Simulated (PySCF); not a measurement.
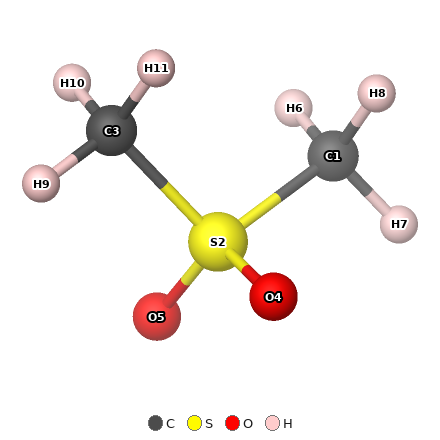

C₂H₆O₂S, SMILES CS(C)(=O)=O. Vertical core-electron binding energies by ΔSCF (PBE, pcX-2 on the ionised atom, pcseg-1 elsewhere, spin-free X2C; PySCF 2.14.0, at a PBE0-D3(BJ)/def2-SVP geometry (no frequency check)), gas phase, against the vacuum level. One atom of each kind was ionised; within a panel, areas follow the number of like atoms and 2j + 1 (2p levels are split by first-order spin-orbit coupling, an approximation), Gaussians of 1.0 eV full width. Only the regions named are shown.

Q: Predict the S 2p photoelectron lines.

A:
| level | atoms | binding energy (eV) |
| --- | --- | --- |
| S 2p1/2 | S2 | 174.1 |
| S 2p3/2 | S2 | 172.8 |

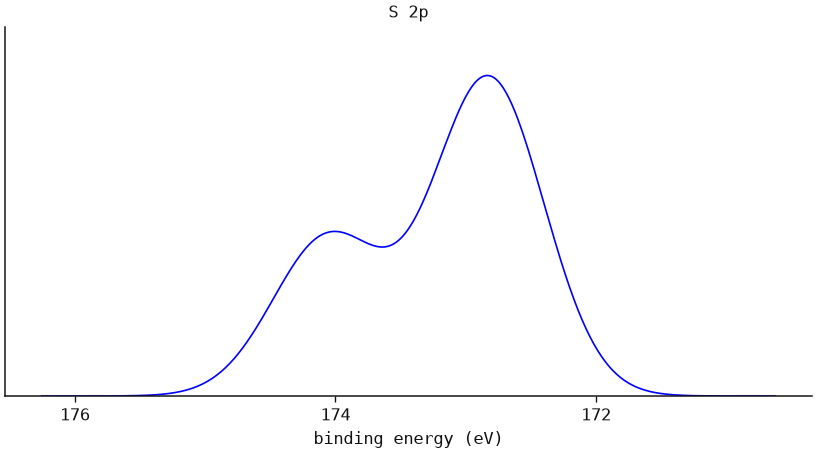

Cost: the PySCF run behind this (11 atoms in its input) took 31 s (wall time) on one thread of Arm Neoverse N1, with a peak memory of 0.54 GiB. The host was shared with other jobs.
